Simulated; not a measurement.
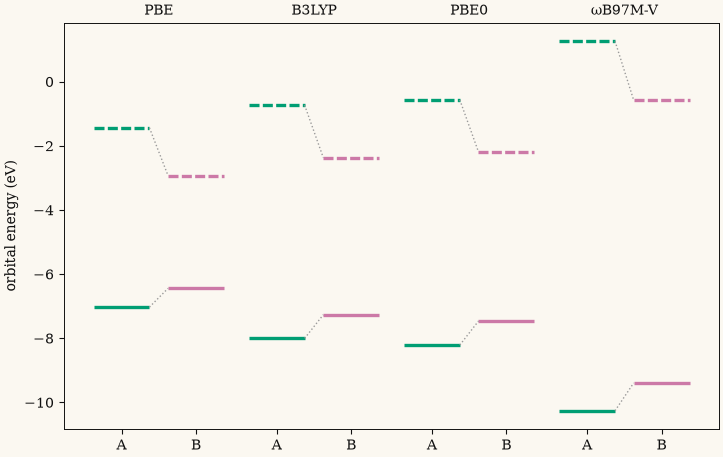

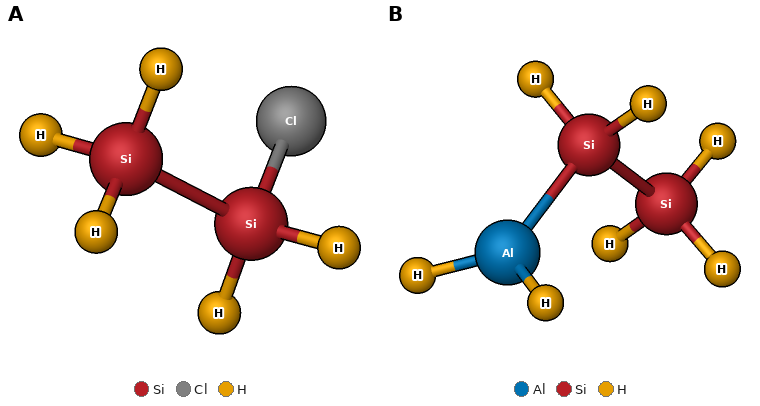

One change: A, Si₂H₅Cl (SMILES [SiH3][SiH2]Cl), becomes B, AlSi₂H₇ (SMILES [AlH2][SiH2][SiH3]). Cl on Si is replaced by AlH₂. HOMO (solid) and LUMO (dashed) computed in def2-TZVPP at PBE0-D4/def2-TZVP geometries, both minima by their frequencies, gas phase. Empty levels above zero depend strongly on the basis.

What does the change do to HOMO and LUMO?

Answer. PBE: the HOMO rises by 0.59 eV, the LUMO falls by 1.49 eV, and the separation goes from 5.59 to 3.51 eV. B3LYP: the HOMO rises by 0.73 eV, the LUMO falls by 1.63 eV, and the separation goes from 7.27 to 4.90 eV. PBE0: the HOMO rises by 0.75 eV, the LUMO falls by 1.62 eV, and the separation goes from 7.64 to 5.27 eV. ωB97M-V: the HOMO rises by 0.87 eV, the LUMO falls by 1.84 eV, and the separation goes from 11.52 to 8.82 eV.

Do the functionals agree on the effect?

Answer. They agree on the direction for both levels; the HOMO shift lies between 0.59 and 0.87 eV and the LUMO shift between −1.84 and −1.49 eV, while the separations themselves differ by up to 5.9 eV between functionals.
